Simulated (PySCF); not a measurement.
C3H7N: spin–spin coupling calculation

System: C3H7N, SMILES C1CNC1.
Method: B3LYP/6-31G* H:pcJ-1 N:pcJ-1 C:pcJ-1 indirect spin-spin coupling, non-relativistic, gas phase (PySCF 2.14.0).

The geometry comes from this level: GFN2-xTB, coordinate held. Figures and captions count atoms from 1; the log counts them from 0 in places.

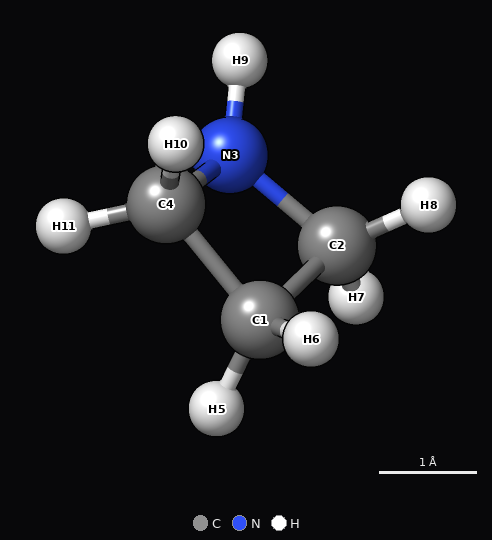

Fig. 1: The structure (ball-and-stick view, seen at a tilt; atoms are numbered from 1 in the order of the input). Bond lengths as drawn: C–C 1.54 Å, C–H 1.09 to 1.10 Å, C–N 1.45 Å and H–N 1.01 Å.

### Input file
```
{"job": {"kind": "j", "xc": "B3LYP", "basis": {"default": "6-31G*", "H": "pcJ-1", "N": "pcJ-1", "C": "pcJ-1"}, "nuclei": ["H", "N", "C"], "every": 1, "pop": false}, "charge": 0, "multiplicity": 1}
C      0.741876    -0.625101     0.064460
C      0.572629     0.903059     0.075318
N     -0.793673     0.714766    -0.366321
C     -0.782018    -0.712317    -0.120278
H      1.303776    -0.992908    -0.788611
H      1.134010    -1.064504     0.977612
H      1.179932     1.467669    -0.637804
H      0.694333     1.346559     1.073862
H     -1.556864     1.324918    -0.120315
H     -1.310947    -1.044644     0.784335
H     -1.138972    -1.297453    -0.972527
```

The first line tells a small driver script what to run in PySCF; the rest is the geometry in Å.

Launch command:
```bash
OMP_NUM_THREADS=1 python <driver script> task.json out
```

### Output
```
coarse grid: 8664 points
cycle   1  E = -173.1781103416  dE =  4.149e-01  |g| = 3.913e-01  |ddm| = 2.496e+00
cycle   2  E = -173.1521352213  dE =  2.598e-02  |g| = 5.263e-01  |ddm| = 8.745e-01
cycle   3  E = -173.2152989437  dE = -6.316e-02  |g| = 4.729e-02  |ddm| = 5.083e-01
cycle   4  E = -173.2156089447  dE = -3.100e-04  |g| = 2.239e-02  |ddm| = 4.316e-02
cycle   5  E = -173.2157034659  dE = -9.452e-05  |g| = 7.471e-03  |ddm| = 1.908e-02
cycle   6  E = -173.2157146405  dE = -1.117e-05  |g| = 4.550e-04  |ddm| = 5.540e-03
cycle   7  E = -173.2157146824  dE = -4.188e-08  |g| = 1.641e-04  |ddm| = 6.674e-04
final grid: 82224 points
cycle   8  E = -173.2480643005  dE = -6.777e-05  |g| = 5.560e-03  |ddm| = 1.619e-02
cycle   9  E = -173.2480591369  dE =  5.164e-06  |g| = 7.236e-03  |ddm| = 1.049e-02
cycle  10  E = -173.2480718015  dE = -1.266e-05  |g| = 3.771e-04  |ddm| = 6.023e-03
cycle  11  E = -173.2480718089  dE = -7.407e-09  |g| = 3.067e-04  |ddm| = 4.172e-04
cycle  12  E = -173.2480718265  dE = -1.763e-08  |g| = 4.848e-05  |ddm| = 2.241e-04
cycle  13  E = -173.2480718270  dE = -4.425e-10  |g| = 2.499e-06  |ddm| = 4.245e-05
```

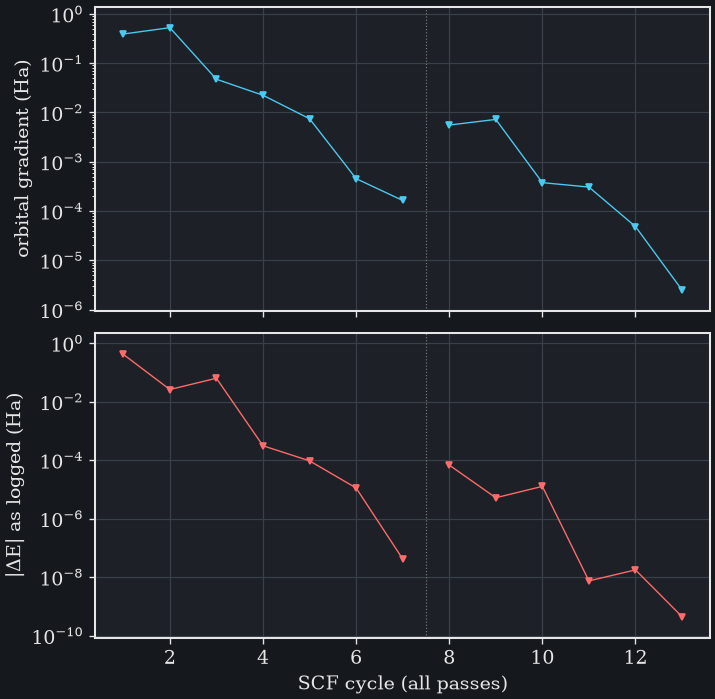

Fig. 2: Convergence of the self-consistent field: orbital gradient and size of the energy change against the SCF cycle. The dotted line marks the change from a coarse to the final integration grid. The first 7 cycles use a coarse grid, the final grid takes over at cycle 8, and the field converges after 13 cycles in all.

```
converged SCF energy = -173.2480718270

Indirect spin-spin couplings (Hz)
  i      j    bonds     total        FC       PSO       DSO        SD
  0 C    1 C    1     31.661    28.927     1.066     0.204     1.464
  0 C    2 N    2      1.916     1.957    -0.074    -0.008     0.041
  0 C    3 C    1     31.668    28.934     1.065     0.204     1.464
  0 C    4 H    1    141.912   140.105     0.754     0.813     0.239
  0 C    5 H    1    142.195   140.388     0.769     0.798     0.241
  0 C    6 H    2     -3.085    -3.353     0.426    -0.262     0.103
  0 C    7 H    2     -2.976    -3.244     0.394    -0.213     0.087
  0 C    8 H    3     11.733    11.911     0.696    -0.793    -0.080
  0 C    9 H    2     -2.978    -3.246     0.394    -0.213     0.087
  0 C   10 H    2     -3.084    -3.352     0.426    -0.262     0.103
  1 C    2 N    1     -7.320    -5.997    -0.507    -0.087    -0.729
  1 C    3 C    2     -6.857    -6.406    -0.324     0.002    -0.130
  1 C    4 H    2     -3.660    -3.912     0.359    -0.207     0.099
  1 C    5 H    2     -2.798    -3.060     0.380    -0.235     0.116
  1 C    6 H    1    151.326   150.044     0.229     0.857     0.195
  1 C    7 H    1    138.466   137.080     0.355     0.874     0.156
  1 C    8 H    2      1.492     1.074     0.888    -0.655     0.184
  1 C    9 H    3      0.110     0.332     0.213    -0.370    -0.067
  1 C   10 H    3      8.271     8.476     0.395    -0.553    -0.046
  2 N    3 C    1     -7.319    -5.995    -0.507    -0.087    -0.729
  2 N    4 H    3     -0.392    -0.361    -0.195     0.134     0.030
  2 N    5 H    3     -4.822    -4.839    -0.236     0.220     0.033
  2 N    6 H    2     -4.523    -4.418    -0.222     0.093     0.024
  2 N    7 H    2      0.495     0.731    -0.337     0.127    -0.026
  2 N    8 H    1    -82.882   -79.748    -2.419    -0.367    -0.349
  2 N    9 H    2      0.495     0.731    -0.337     0.127    -0.026
  2 N   10 H    2     -4.523    -4.418    -0.222     0.093     0.024
  3 C    4 H    2     -3.659    -3.911     0.360    -0.207     0.099
  3 C    5 H    2     -2.797    -3.059     0.380    -0.235     0.116
  3 C    6 H    3      8.269     8.473     0.395    -0.553    -0.046
  3 C    7 H    3      0.111     0.334     0.214    -0.370    -0.067
  3 C    8 H    2      1.490     1.073     0.888    -0.655     0.184
  3 C    9 H    1    138.460   137.074     0.355     0.875     0.156
  3 C   10 H    1    151.325   150.043     0.229     0.857     0.195
  4 H    5 H    2    -11.320   -11.454     2.758    -2.624         -
  4 H    6 H    3      9.412     9.475     0.020    -0.083         -
  4 H    7 H    3      7.569     7.681     2.456    -2.568         -
  4 H    8 H    4     -0.716    -0.583     2.765    -2.898         -
  4 H    9 H    3      7.572     7.684     2.457    -2.568         -
  4 H   10 H    3      9.411     9.474     0.020    -0.083         -
  5 H    6 H    3      3.613     3.731     2.083    -2.201         -
  5 H    7 H    3      9.722     9.776    -0.025    -0.029         -
  5 H    8 H    4      4.361     4.513     2.280    -2.431         -
  5 H    9 H    3      9.723     9.777    -0.025    -0.029         -
  5 H   10 H    3      3.613     3.731     2.083    -2.201         -
  6 H    7 H    2     -5.382    -5.447     2.476    -2.411         -
  6 H    8 H    3      0.110     0.261     2.230    -2.381         -
  6 H    9 H    4      0.174     0.350     2.359    -2.535         -
  6 H   10 H    4     -0.887    -0.720     1.557    -1.723         -
  7 H    8 H    3      5.459     5.578     0.920    -1.039         -
  7 H    9 H    4     -0.851    -0.671     0.520    -0.700         -
  7 H   10 H    4      0.175     0.352     2.359    -2.535         -
  8 H    9 H    3      5.460     5.579     0.920    -1.039         -
  8 H   10 H    3      0.110     0.261     2.230    -2.381         -
  9 H   10 H    2     -5.387    -5.452     2.475    -2.411         -
```

### Key numbers

- outcome: converged
- total energy: −173.248072 hartree
- HOMO: −5.67 eV
- LUMO: 1.27 eV
- dipole moment: 0.89 D
- hardware: 1 CPU thread, shared host
- wall time: 15 s
- peak memory: 0.8 GiB

Hardware: one thread of Arm Neoverse V1. The machine was shared with other jobs.
